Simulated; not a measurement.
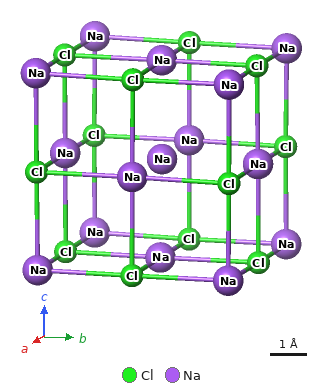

A defect cell of composition Cl₃₁Na₃₃ (cell charge +1), before the relaxation. Style: ball-and-stick. Shown: the atoms within 5.0 Å of the atom that moves most (axes of the cell of the calculation (origin shifted)), slightly off an axis.

Level of theory: DFT, PBEsol, PAW, plane waves.

Set-up: plane-wave cutoff 420 eV; k-point mesh 1 × 1 × 1; mesh shifted by (0.25, 0.25, 0.25); collinear spin; atoms relaxed in a fixed cell; force threshold 0.03 eV/Å; at most 80 steps.

```
CELL_PARAMETERS angstrom
11.20000 0.00000 0.00000
0.00000 11.20000 0.00000
0.00000 0.00000 11.20000
ATOMIC_POSITIONS crystal
Cl 0.24395 0.00431 0.99901
Cl 0.25292 0.00131 0.50030
Cl 0.24935 0.49911 0.99961
Cl 0.75121 0.00075 0.00193
Cl 0.74644 0.00601 0.50101
Cl 0.75098 0.50305 0.00121
Cl 0.74963 0.49975 0.49975
Cl 0.00096 0.24939 0.99859
Cl 0.00018 0.25058 0.49857
Cl 0.99859 0.74870 0.00107
Cl 0.00117 0.74907 0.49869
Cl 0.50019 0.24981 0.99791
Cl 0.49823 0.24993 0.49960
Cl 0.50138 0.75114 0.00064
Cl 0.50107 0.75136 0.49925
Cl 0.99735 0.99884 0.25076
Cl 0.99724 0.00029 0.74997
Cl 0.99993 0.49758 0.24917
Cl 0.99666 0.49721 0.74761
Cl 0.49816 0.99991 0.24961
Cl 0.49899 0.00072 0.74863
Cl 0.49850 0.49841 0.25041
Cl 0.50193 0.50161 0.74885
Cl 0.25045 0.25141 0.25063
Cl 0.24987 0.24876 0.74997
Cl 0.24794 0.75232 0.25064
Cl 0.25066 0.74893 0.75097
Cl 0.74791 0.24912 0.24803
Cl 0.75043 0.25094 0.74994
Cl 0.74713 0.75036 0.25107
Cl 0.75234 0.74752 0.74882
Na 0.24922 0.50167 0.49960
Na 0.99767 0.99955 0.99627
Na 0.99681 0.00033 0.50044
Na 0.99899 0.50241 0.00094
Na 0.00039 0.49777 0.50051
Na 0.50518 0.00267 0.00109
Na 0.49906 0.00042 0.49882
Na 0.50160 0.50194 0.00201
Na 0.50010 0.49935 0.50143
Na 0.24592 0.24932 0.99943
Na 0.25215 0.25049 0.50136
Na 0.25040 0.74999 0.00174
Na 0.24783 0.75115 0.50111
Na 0.74962 0.25084 0.99982
Na 0.74835 0.25007 0.49960
Na 0.74828 0.74993 0.99965
Na 0.74773 0.74804 0.49956
Na 0.24936 0.00059 0.24708
Na 0.25073 0.00093 0.75022
Na 0.25105 0.49808 0.24991
Na 0.25036 0.50147 0.75111
Na 0.75277 0.99963 0.25101
Na 0.74752 0.00377 0.75167
Na 0.74781 0.50075 0.24968
Na 0.74873 0.49733 0.75072
Na 0.99788 0.25120 0.25185
Na 0.99873 0.25214 0.75044
Na 0.99660 0.74900 0.24999
Na 0.99738 0.75075 0.74757
Na 0.50093 0.25380 0.25101
Na 0.50119 0.24915 0.75115
Na 0.49789 0.74867 0.25167
Na 0.49762 0.75048 0.74989
```

> Where does the relaxation end?

Over 9 geometry steps the energy falls by 1.470 eV per cell of the calculation. The largest force component goes from 1.1 to 0.015 eV/Å. The atom that moves furthest is Na32 (1.44 Å along [−1 1 −1]). Largest moves by element: Na 1.44 Å, Cl 0.22 Å. The lattice vectors keep their values. Among the contacts that change: Cl18–Na32 3.958 → 2.703 Å, Cl26–Na32 3.957 → 2.713 Å, Cl11–Na32 3.924 → 2.713 Å, Na32–Na40 2.810 → 3.769 Å. New bonds form, among them: Cl11–Na32 (3.92 → 2.71 Å), Cl18–Na32 (3.96 → 2.70 Å), Cl26–Na32 (3.96 → 2.71 Å). The run took 16 s on 1 × NVIDIA GB300 Max-Q with 8 threads of Arm Neoverse-V2, peak memory 2 GiB.

History of the run:

```
step  E − E(0), meV/atom  largest force component, eV/Å
   0                0.00                         1.0853
   1              -15.45                         0.3102
   2              -17.04                         0.1439
   3              -17.89                         0.1531
   4              -18.86                         0.1770
   5              -20.04                         0.1688
   6              -21.11                         0.1464
   7              -22.32                         0.1081
   8              -22.91                         0.0564
   9              -22.98                         0.0150
```

The end point in the same view:

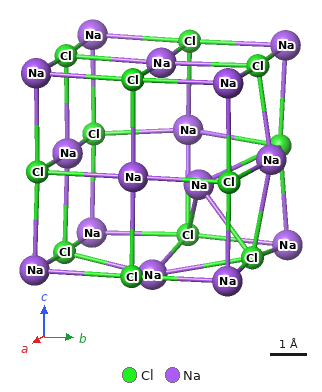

Limits of the set-up: the cell is charged, on a uniform background, and energies carry no finite-size correction.
